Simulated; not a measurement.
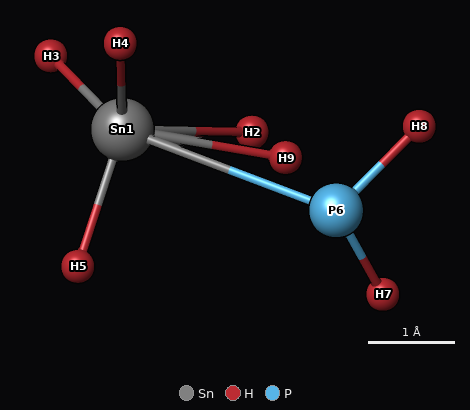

**Figure 1.** The input geometry (ball-and-stick view, seen at a tilt; atoms are numbered from 1 in the order of the input). Sticks mark near contacts.

**Molecular dynamics of SnPH₇ (part 1 of 3)**

SnPH₇, computed with RKS BHLYP-D4/def2-SVP.

It belongs to a series of runs on one base structure; here: dynamics from the highest image of the converged band. Figures and captions count atoms from 1; the log counts them from 0 in places.

## Log
```
Engine: dft, x86_64-unknown-linux-gnu
Functional definition: BHLYP
  parameter a = 0.5
  exchange = (1 - a)*b88_x + a*exact_x
  correlation = lyp_c
926 factors; integrals over basis functions are off by at most 3.4e-4 eV
mean field evaluation 1: about -15223.8489 eV, gradient 1.4e1 eV
mean field evaluation 2: about -15224.1535 eV, gradient 1.0e1 eV
mean field evaluation 4: about -15224.5235 eV, gradient 4.4e-1 eV
mean field evaluation 8: about -15224.5255 eV, gradient 6.6e-3 eV
mean field -15224.52553638 eV, -559.4909939080 hartree, gradient 9.4e-6 eV, S^2 0.000000; 0 other end points of the search recorded, 0 dependent functions left out
the calculation of the forces begins
reference -15224.52571734 eV, -559.4910005582 hartree; 22, 22 occupied and 57, 57 virtual orbitals, 926 factors
md step     0: t =     0.00 fs  T =   100.0 K  F+E_penalty+E_count = -15224.75929133 eV  E_kin = 0.090482 eV  conserved = -15224.66880933 eV  (25 SCF iters)
these checks for a lower state are left out or cut short: starts, cluster_reference, orbital_swaps, neighbouring_geometries, increment
926 factors; integrals over basis functions are off by at most 3.3e-4 eV
mean field evaluation 16: about -15224.5210 eV, gradient 8.3e-1 eV
mean field -15224.52274652 eV, -559.4908913825 hartree, gradient 3.6e-5 eV, S^2 0.000000; 0 other end points of the search recorded, 0 dependent functions left out
the calculation of the forces begins
reference -15224.52292757 eV, -559.4908980361 hartree; 22, 22 occupied and 57, 57 virtual orbitals, 926 factors
md step     1: t =     0.50 fs  T =    97.3 K  F+E_penalty+E_count = -15224.75679033 eV  E_kin = 0.088005 eV  conserved = -15224.66878580 eV  (26 SCF iters)
[... from here on the SCF iterations and repeated set-up lines of each step are left out, up to the last step ...]
md step     2: t =     1.00 fs  T =    90.5 K  F+E_penalty+E_count = -15224.75057618 eV  E_kin = 0.081845 eV  conserved = -15224.66873141 eV  (26 SCF iters)
md step     3: t =     1.50 fs  T =    80.5 K  F+E_penalty+E_count = -15224.74149886 eV  E_kin = 0.072844 eV  conserved = -15224.66865526 eV  (26 SCF iters)
md step     4: t =     2.00 fs  T =    68.7 K  F+E_penalty+E_count = -15224.73075797 eV  E_kin = 0.062189 eV  conserved = -15224.66856892 eV  (26 SCF iters)
md step     5: t =     2.50 fs  T =    56.6 K  F+E_penalty+E_count = -15224.71971677 eV  E_kin = 0.051232 eV  conserved = -15224.66848514 eV  (26 SCF iters)
md step     6: t =     3.00 fs  T =    45.6 K  F+E_penalty+E_count = -15224.70970049 eV  E_kin = 0.041285 eV  conserved = -15224.66841575 eV  (26 SCF iters)
md step     7: t =     3.50 fs  T =    37.0 K  F+E_penalty+E_count = -15224.70180819 eV  E_kin = 0.033438 eV  conserved = -15224.66837025 eV  (23 SCF iters)
md step     8: t =     4.00 fs  T =    31.4 K  F+E_penalty+E_count = -15224.69676270 eV  E_kin = 0.028409 eV  conserved = -15224.66835400 eV  (23 SCF iters)
md step     9: t =     4.50 fs  T =    29.2 K  F+E_penalty+E_count = -15224.69482219 eV  E_kin = 0.026454 eV  conserved = -15224.66836820 eV  (22 SCF iters)
md step    10: t =     5.00 fs  T =    30.2 K  F+E_penalty+E_count = -15224.69576319 eV  E_kin = 0.027354 eV  conserved = -15224.66840913 eV  (22 SCF iters)
md step    11: t =     5.50 fs  T =    33.7 K  F+E_penalty+E_count = -15224.69893995 eV  E_kin = 0.030471 eV  conserved = -15224.66846891 eV  (23 SCF iters)
md step    12: t =     6.00 fs  T =    38.5 K  F+E_penalty+E_count = -15224.70340936 eV  E_kin = 0.034873 eV  conserved = -15224.66853676 eV  (26 SCF iters)
md step    13: t =     6.50 fs  T =    43.7 K  F+E_penalty+E_count = -15224.70810190 eV  E_kin = 0.039501 eV  conserved = -15224.66860070 eV  (26 SCF iters)
md step    14: t =     7.00 fs  T =    47.9 K  F+E_penalty+E_count = -15224.71201124 eV  E_kin = 0.043362 eV  conserved = -15224.66864967 eV  (27 SCF iters)
md step    15: t =     7.50 fs  T =    50.5 K  F+E_penalty+E_count = -15224.71437064 eV  E_kin = 0.045696 eV  conserved = -15224.66867513 eV  (26 SCF iters)
md step    16: t =     8.00 fs  T =    51.0 K  F+E_penalty+E_count = -15224.71478576 eV  E_kin = 0.046113 eV  conserved = -15224.66867310 eV  (26 SCF iters)
md step    17: t =     8.50 fs  T =    49.3 K  F+E_penalty+E_count = -15224.71329622 eV  E_kin = 0.044651 eV  conserved = -15224.66864508 eV  (26 SCF iters)
md step    18: t =     9.00 fs  T =    46.1 K  F+E_penalty+E_count = -15224.71035011 eV  E_kin = 0.041752 eV  conserved = -15224.66859809 eV  (25 SCF iters)
md step    19: t =     9.50 fs  T =    42.2 K  F+E_penalty+E_count = -15224.70669281 eV  E_kin = 0.038150 eV  conserved = -15224.66854326 eV  (25 SCF iters)
md step    20: t =    10.00 fs  T =    38.3 K  F+E_penalty+E_count = -15224.70319250 eV  E_kin = 0.034700 eV  conserved = -15224.66849287 eV  (27 SCF iters)
md step    21: t =    10.50 fs  T =    35.6 K  F+E_penalty+E_count = -15224.70064587 eV  E_kin = 0.032188 eV  conserved = -15224.66845779 eV  (26 SCF iters)
md step    22: t =    11.00 fs  T =    34.4 K  F+E_penalty+E_count = -15224.69961176 eV  E_kin = 0.031168 eV  conserved = -15224.66844386 eV  (26 SCF iters)
md step    23: t =    11.50 fs  T =    35.2 K  F+E_penalty+E_count = -15224.70031731 eV  E_kin = 0.031866 eV  conserved = -15224.66845142 eV  (26 SCF iters)
md step    24: t =    12.00 fs  T =    37.8 K  F+E_penalty+E_count = -15224.70265128 eV  E_kin = 0.034176 eV  conserved = -15224.66847564 eV  (24 SCF iters)
md step    25: t =    12.50 fs  T =    41.7 K  F+E_penalty+E_count = -15224.70623530 eV  E_kin = 0.037726 eV  conserved = -15224.66850914 eV  (23 SCF iters)
md step    26: t =    13.00 fs  T =    46.4 K  F+E_penalty+E_count = -15224.71053862 eV  E_kin = 0.041994 eV  conserved = -15224.66854421 eV  (25 SCF iters)
md step    27: t =    13.50 fs  T =    51.3 K  F+E_penalty+E_count = -15224.71499958 eV  E_kin = 0.046425 eV  conserved = -15224.66857463 eV  (26 SCF iters)
md step    28: t =    14.00 fs  T =    55.8 K  F+E_penalty+E_count = -15224.71912501 eV  E_kin = 0.050528 eV  conserved = -15224.66859680 eV  (25 SCF iters)
md step    29: t =    14.50 fs  T =    59.6 K  F+E_penalty+E_count = -15224.72255316 eV  E_kin = 0.053944 eV  conserved = -15224.66860884 eV  (25 SCF iters)
md step    30: t =    15.00 fs  T =    62.4 K  F+E_penalty+E_count = -15224.72508423 eV  E_kin = 0.056474 eV  conserved = -15224.66861060 eV  (25 SCF iters)
md step    31: t =    15.50 fs  T =    64.2 K  F+E_penalty+E_count = -15224.72668572 eV  E_kin = 0.058083 eV  conserved = -15224.66860263 eV  (25 SCF iters)
md step    32: t =    16.00 fs  T =    65.1 K  F+E_penalty+E_count = -15224.72748477 eV  E_kin = 0.058899 eV  conserved = -15224.66858572 eV  (25 SCF iters)
md step    33: t =    16.50 fs  T =    65.4 K  F+E_penalty+E_count = -15224.72775461 eV  E_kin = 0.059194 eV  conserved = -15224.66856081 eV  (25 SCF iters)
md step    34: t =    17.00 fs  T =    65.6 K  F+E_penalty+E_count = -15224.72789852 eV  E_kin = 0.059370 eV  conserved = -15224.66852891 eV  (24 SCF iters)
md step    35: t =    17.50 fs  T =    66.2 K  F+E_penalty+E_count = -15224.72843147 eV  E_kin = 0.059940 eV  conserved = -15224.66849129 eV  (24 SCF iters)
md step    36: t =    18.00 fs  T =    68.0 K  F+E_penalty+E_count = -15224.72995899 eV  E_kin = 0.061510 eV  conserved = -15224.66844935 eV  (24 SCF iters)
md step    37: t =    18.50 fs  T =    71.6 K  F+E_penalty+E_count = -15224.73315520 eV  E_kin = 0.064751 eV  conserved = -15224.66840441 eV  (24 SCF iters)
md step    38: t =    19.00 fs  T =    77.8 K  F+E_penalty+E_count = -15224.73874454 eV  E_kin = 0.070388 eV  conserved = -15224.66835676 eV  (24 SCF iters)
md step    39: t =    19.50 fs  T =    87.5 K  F+E_penalty+E_count = -15224.74749742 eV  E_kin = 0.079192 eV  conserved = -15224.66830572 eV  (24 SCF iters)
md step    40: t =    20.00 fs  T =   101.7 K  F+E_penalty+E_count = -15224.76024597 eV  E_kin = 0.091997 eV  conserved = -15224.66824914 eV  (25 SCF iters)
md step    41: t =    20.50 fs  T =   121.3 K  F+E_penalty+E_count = -15224.77792104 eV  E_kin = 0.109736 eV  conserved = -15224.66818507 eV  (24 SCF iters)
md step    42: t =    21.00 fs  T =   147.5 K  F+E_penalty+E_count = -15224.80159014 eV  E_kin = 0.133476 eV  conserved = -15224.66811455 eV  (25 SCF iters)
md step    43: t =    21.50 fs  T =   181.7 K  F+E_penalty+E_count = -15224.83244975 eV  E_kin = 0.164403 eV  conserved = -15224.66804715 eV  (24 SCF iters)
md step    44: t =    22.00 fs  T =   225.1 K  F+E_penalty+E_count = -15224.87169634 eV  E_kin = 0.203690 eV  conserved = -15224.66800645 eV  (24 SCF iters)
md step    45: t =    22.50 fs  T =   278.7 K  F+E_penalty+E_count = -15224.92020267 eV  E_kin = 0.252172 eV  conserved = -15224.66803050 eV  (24 SCF iters)
md step    46: t =    23.00 fs  T =   342.4 K  F+E_penalty+E_count = -15224.97800341 eV  E_kin = 0.309845 eV  conserved = -15224.66815804 eV  (24 SCF iters, 3 dispersion substeps)
md step    47: t =    23.50 fs  T =   414.9 K  F+E_penalty+E_count = -15225.04379687 eV  E_kin = 0.375402 eV  conserved = -15224.66839480 eV  (23 SCF iters, 3 dispersion substeps)
md step    48: t =    24.00 fs  T =   493.3 K  F+E_penalty+E_count = -15225.11499943 eV  E_kin = 0.446341 eV  conserved = -15224.66865816 eV  (23 SCF iters, 3 dispersion substeps)
md step    49: t =    24.50 fs  T =   575.0 K  F+E_penalty+E_count = -15225.18903753 eV  E_kin = 0.520270 eV  conserved = -15224.66876800 eV  (23 SCF iters, 3 dispersion substeps)
md step    50: t =    25.00 fs  T =   660.1 K  F+E_penalty+E_count = -15225.26586367 eV  E_kin = 0.597293 eV  conserved = -15224.66857107 eV  (24 SCF iters, 3 dispersion substeps)
md step    51: t =    25.50 fs  T =   753.3 K  F+E_penalty+E_count = -15225.34976165 eV  E_kin = 0.681578 eV  conserved = -15224.66818375 eV  (24 SCF iters, 3 dispersion substeps)
md step    52: t =    26.00 fs  T =   861.1 K  F+E_penalty+E_count = -15225.44718151 eV  E_kin = 0.779148 eV  conserved = -15224.66803388 eV  (24 SCF iters, 3 dispersion substeps)
md step    53: t =    26.50 fs  T =   985.8 K  F+E_penalty+E_count = -15225.56045000 eV  E_kin = 0.892009 eV  conserved = -15224.66844146 eV  (23 SCF iters, 3 dispersion substeps)
md step    54: t =    27.00 fs  T =  1120.9 K  F+E_penalty+E_count = -15225.68337774 eV  E_kin = 1.014188 eV  conserved = -15224.66919016 eV  (23 SCF iters, 3 dispersion substeps)
md step    55: t =    27.50 fs  T =  1254.1 K  F+E_penalty+E_count = -15225.80450222 eV  E_kin = 1.134754 eV  conserved = -15224.66974833 eV  (23 SCF iters, 3 dispersion substeps)
md step    56: t =    28.00 fs  T =  1376.1 K  F+E_penalty+E_count = -15225.91491776 eV  E_kin = 1.245105 eV  conserved = -15224.66981317 eV  (23 SCF iters, 3 dispersion substeps)
md step    57: t =    28.50 fs  T =  1484.9 K  F+E_penalty+E_count = -15226.01306971 eV  E_kin = 1.343597 eV  conserved = -15224.66947242 eV  (23 SCF iters, 3 dispersion substeps)
md step    58: t =    29.00 fs  T =  1585.7 K  F+E_penalty+E_count = -15226.10376137 eV  E_kin = 1.434759 eV  conserved = -15224.66900251 eV  (23 SCF iters, 3 dispersion substeps)
md step    59: t =    29.50 fs  T =  1685.8 K  F+E_penalty+E_count = -15226.19398799 eV  E_kin = 1.525333 eV  conserved = -15224.66865494 eV  (23 SCF iters, 3 dispersion substeps)
md step    60: t =    30.00 fs  T =  1790.8 K  F+E_penalty+E_count = -15226.28891659 eV  E_kin = 1.620343 eV  conserved = -15224.66857381 eV  (23 SCF iters, 3 dispersion substeps)
md step    61: t =    30.50 fs  T =  1901.8 K  F+E_penalty+E_count = -15226.38960499 eV  E_kin = 1.720802 eV  conserved = -15224.66880290 eV  (22 SCF iters, 3 dispersion substeps)
md step    62: t =    31.00 fs  T =  2014.9 K  F+E_penalty+E_count = -15226.49238220 eV  E_kin = 1.823092 eV  conserved = -15224.66928993 eV  (23 SCF iters, 3 dispersion substeps)
md step    63: t =    31.50 fs  T =  2121.8 K  F+E_penalty+E_count = -15226.58972551 eV  E_kin = 1.919886 eV  conserved = -15224.66983997 eV  (23 SCF iters, 3 dispersion substeps)
md step    64: t =    32.00 fs  T =  2214.0 K  F+E_penalty+E_count = -15226.67339231 eV  E_kin = 2.003279 eV  conserved = -15224.67011312 eV  (23 SCF iters, 3 dispersion substeps)
md step    65: t =    32.50 fs  T =  2287.6 K  F+E_penalty+E_count = -15226.73966791 eV  E_kin = 2.069852 eV  conserved = -15224.66981542 eV  (22 SCF iters, 3 dispersion substeps)
md step    66: t =    33.00 fs  T =  2347.9 K  F+E_penalty+E_count = -15226.79349573 eV  E_kin = 2.124427 eV  conserved = -15224.66906844 eV  (23 SCF iters, 3 dispersion substeps)
md step    67: t =    33.50 fs  T =  2406.7 K  F+E_penalty+E_count = -15226.84615336 eV  E_kin = 2.177627 eV  conserved = -15224.66852655 eV  (22 SCF iters, 3 dispersion substeps)
md step    68: t =    34.00 fs  T =  2472.1 K  F+E_penalty+E_count = -15226.90553105 eV  E_kin = 2.236779 eV  conserved = -15224.66875225 eV  (23 SCF iters, 3 dispersion substeps)
md step    69: t =    34.50 fs  T =  2540.5 K  F+E_penalty+E_count = -15226.96817477 eV  E_kin = 2.298677 eV  conserved = -15224.66949790 eV  (22 SCF iters, 3 dispersion substeps)
md step    70: t =    35.00 fs  T =  2600.3 K  F+E_penalty+E_count = -15227.02280073 eV  E_kin = 2.352776 eV  conserved = -15224.67002480 eV  (23 SCF iters, 3 dispersion substeps)
md step    71: t =    35.50 fs  T =  2642.6 K  F+E_penalty+E_count = -15227.06097994 eV  E_kin = 2.391038 eV  conserved = -15224.66994221 eV  (23 SCF iters, 3 dispersion substeps)
md step    72: t =    36.00 fs  T =  2667.9 K  F+E_penalty+E_count = -15227.08335100 eV  E_kin = 2.413949 eV  conserved = -15224.66940161 eV  (22 SCF iters, 3 dispersion substeps)
md step    73: t =    36.50 fs  T =  2684.5 K  F+E_penalty+E_count = -15227.09778579 eV  E_kin = 2.429015 eV  conserved = -15224.66877104 eV  (23 SCF iters, 3 dispersion substeps)
md step    74: t =    37.00 fs  T =  2702.7 K  F+E_penalty+E_count = -15227.11383339 eV  E_kin = 2.445488 eV  conserved = -15224.66834560 eV  (23 SCF iters, 3 dispersion substeps)
md step    75: t =    37.50 fs  T =  2729.6 K  F+E_penalty+E_count = -15227.13804597 eV  E_kin = 2.469789 eV  conserved = -15224.66825655 eV  (22 SCF iters, 3 dispersion substeps)
md step    76: t =    38.00 fs  T =  2766.6 K  F+E_penalty+E_count = -15227.17180427 eV  E_kin = 2.503277 eV  conserved = -15224.66852725 eV  (22 SCF iters, 3 dispersion substeps)
md step    77: t =    38.50 fs  T =  2809.3 K  F+E_penalty+E_count = -15227.21096662 eV  E_kin = 2.541895 eV  conserved = -15224.66907113 eV  (23 SCF iters, 3 dispersion substeps)
md step    78: t =    39.00 fs  T =  2848.8 K  F+E_penalty+E_count = -15227.24725219 eV  E_kin = 2.577610 eV  conserved = -15224.66964231 eV  (23 SCF iters, 3 dispersion substeps)
md step    79: t =    39.50 fs  T =  2876.1 K  F+E_penalty+E_count = -15227.27218782 eV  E_kin = 2.602317 eV  conserved = -15224.66987073 eV  (22 SCF iters, 3 dispersion substeps)
md step    80: t =    40.00 fs  T =  2888.2 K  F+E_penalty+E_count = -15227.28281660 eV  E_kin = 2.613317 eV  conserved = -15224.66949926 eV  (22 SCF iters, 3 dispersion substeps)
md step    81: t =    40.50 fs  T =  2891.8 K  F+E_penalty+E_count = -15227.28525469 eV  E_kin = 2.616516 eV  conserved = -15224.66873842 eV  (22 SCF iters, 3 dispersion substeps)
md step    82: t =    41.00 fs  T =  2898.6 K  F+E_penalty+E_count = -15227.29103900 eV  E_kin = 2.622749 eV  conserved = -15224.66829030 eV  (27 SCF iters, 3 dispersion substeps)
md step    83: t =    41.50 fs  T =  2915.7 K  F+E_penalty+E_count = -15227.30678036 eV  E_kin = 2.638150 eV  conserved = -15224.66863057 eV  (23 SCF iters, 3 dispersion substeps)
md step    84: t =    42.00 fs  T =  2937.7 K  F+E_penalty+E_count = -15227.32744356 eV  E_kin = 2.658050 eV  conserved = -15224.66939386 eV  (27 SCF iters, 3 dispersion substeps)
md step    85: t =    42.50 fs  T =  2952.7 K  F+E_penalty+E_count = -15227.34148977 eV  E_kin = 2.671634 eV  conserved = -15224.66985550 eV  (27 SCF iters, 3 dispersion substeps)
md step    86: t =    43.00 fs  T =  2952.8 K  F+E_penalty+E_count = -15227.34146210 eV  E_kin = 2.671750 eV  conserved = -15224.66971199 eV  (27 SCF iters, 3 dispersion substeps)
md step    87: t =    43.50 fs  T =  2939.6 K  F+E_penalty+E_count = -15227.32895153 eV  E_kin = 2.659784 eV  conserved = -15224.66916761 eV  (27 SCF iters, 3 dispersion substeps)
md step    88: t =    44.00 fs  T =  2921.4 K  F+E_penalty+E_count = -15227.31194894 eV  E_kin = 2.643367 eV  conserved = -15224.66858221 eV  (22 SCF iters, 3 dispersion substeps)
md step    89: t =    44.50 fs  T =  2907.9 K  F+E_penalty+E_count = -15227.29936467 eV  E_kin = 2.631145 eV  conserved = -15224.66821948 eV  (22 SCF iters, 3 dispersion substeps)
md step    90: t =    45.00 fs  T =  2905.1 K  F+E_penalty+E_count = -15227.29679352 eV  E_kin = 2.628598 eV  conserved = -15224.66819514 eV  (22 SCF iters, 3 dispersion substeps)
md step    91: t =    45.50 fs  T =  2913.4 K  F+E_penalty+E_count = -15227.30461112 eV  E_kin = 2.636102 eV  conserved = -15224.66850906 eV  (22 SCF iters, 3 dispersion substeps)
md step    92: t =    46.00 fs  T =  2927.5 K  F+E_penalty+E_count = -15227.31794283 eV  E_kin = 2.648896 eV  conserved = -15224.66904686 eV  (22 SCF iters, 3 dispersion substeps)
md step    93: t =    46.50 fs  T =  2938.7 K  F+E_penalty+E_count = -15227.32855568 eV  E_kin = 2.659010 eV  conserved = -15224.66954531 eV  (22 SCF iters, 3 dispersion substeps)
md step    94: t =    47.00 fs  T =  2939.2 K  F+E_penalty+E_count = -15227.32912577 eV  E_kin = 2.659480 eV  conserved = -15224.66964593 eV  (22 SCF iters, 3 dispersion substeps)
md step    95: t =    47.50 fs  T =  2928.3 K  F+E_penalty+E_count = -15227.31869145 eV  E_kin = 2.649541 eV  conserved = -15224.66915073 eV  (22 SCF iters, 3 dispersion substeps)
md step    96: t =    48.00 fs  T =  2914.2 K  F+E_penalty+E_count = -15227.30518756 eV  E_kin = 2.636813 eV  conserved = -15224.66837463 eV  (22 SCF iters, 3 dispersion substeps)
md step    97: t =    48.50 fs  T =  2909.2 K  F+E_penalty+E_count = -15227.30034774 eV  E_kin = 2.632309 eV  conserved = -15224.66803836 eV  (22 SCF iters, 3 dispersion substeps)
md step    98: t =    49.00 fs  T =  2918.4 K  F+E_penalty+E_count = -15227.30916250 eV  E_kin = 2.640669 eV  conserved = -15224.66849370 eV  (22 SCF iters, 3 dispersion substeps)
md step    99: t =    49.50 fs  T =  2935.0 K  F+E_penalty+E_count = -15227.32490176 eV  E_kin = 2.655636 eV  conserved = -15224.66926596 eV  (22 SCF iters, 3 dispersion substeps)
md step   100: t =    50.00 fs  T =  2946.6 K  F+E_penalty+E_count = -15227.33584218 eV  E_kin = 2.666181 eV  conserved = -15224.66966074 eV  (26 SCF iters, 3 dispersion substeps)
md step   101: t =    50.50 fs  T =  2946.5 K  F+E_penalty+E_count = -15227.33550404 eV  E_kin = 2.666036 eV  conserved = -15224.66946767 eV  (22 SCF iters, 3 dispersion substeps)
md step   102: t =    51.00 fs  T =  2936.9 K  F+E_penalty+E_count = -15227.32627611 eV  E_kin = 2.657337 eV  conserved = -15224.66893883 eV  (27 SCF iters, 3 dispersion substeps)
md step   103: t =    51.50 fs  T =  2926.1 K  F+E_penalty+E_count = -15227.31598846 eV  E_kin = 2.647560 eV  conserved = -15224.66842879 eV  (24 SCF iters, 3 dispersion substeps)
md step   104: t =    52.00 fs  T =  2922.5 K  F+E_penalty+E_count = -15227.31247550 eV  E_kin = 2.644301 eV  conserved = -15224.66817444 eV  (22 SCF iters, 3 dispersion substeps)
md step   105: t =    52.50 fs  T =  2930.4 K  F+E_penalty+E_count = -15227.31971083 eV  E_kin = 2.651444 eV  conserved = -15224.66826687 eV  (22 SCF iters, 3 dispersion substeps)
md step   106: t =    53.00 fs  T =  2948.2 K  F+E_penalty+E_count = -15227.33626146 eV  E_kin = 2.667585 eV  conserved = -15224.66867609 eV  (22 SCF iters, 3 dispersion substeps)
md step   107: t =    53.50 fs  T =  2969.1 K  F+E_penalty+E_count = -15227.35574407 eV  E_kin = 2.686488 eV  conserved = -15224.66925579 eV  (22 SCF iters, 3 dispersion substeps)
md step   108: t =    54.00 fs  T =  2983.6 K  F+E_penalty+E_count = -15227.36933078 eV  E_kin = 2.699620 eV  conserved = -15224.66971069 eV  (22 SCF iters, 3 dispersion substeps)
md step   109: t =    54.50 fs  T =  2984.9 K  F+E_penalty+E_count = -15227.37046147 eV  E_kin = 2.700773 eV  conserved = -15224.66968897 eV  (22 SCF iters, 3 dispersion substeps)
md step   110: t =    55.00 fs  T =  2974.1 K  F+E_penalty+E_count = -15227.36007595 eV  E_kin = 2.691002 eV  conserved = -15224.66907430 eV  (22 SCF iters, 3 dispersion substeps)
md step   111: t =    55.50 fs  T =  2961.4 K  F+E_penalty+E_count = -15227.34787144 eV  E_kin = 2.679575 eV  conserved = -15224.66829692 eV  (22 SCF iters, 3 dispersion substeps)
md step   112: t =    56.00 fs  T =  2959.1 K  F+E_penalty+E_count = -15227.34554208 eV  E_kin = 2.677450 eV  conserved = -15224.66809235 eV  (21 SCF iters, 3 dispersion substeps)
```

Run time: the BHLYP-D4/def2-SVP dynamics run behind this (9 atoms in its input) took 5.3 min of wall time on one thread of Intel Xeon 6975P-C (Granite Rapids), with a peak memory of 0.2 GiB. Command: `dft run input.yaml --threads 1 --pin off --max-ram 2048MiB --backend cpu --events-out ev --progress --plain --runs-dir out`. The host was shared with other jobs. The program was a development build.
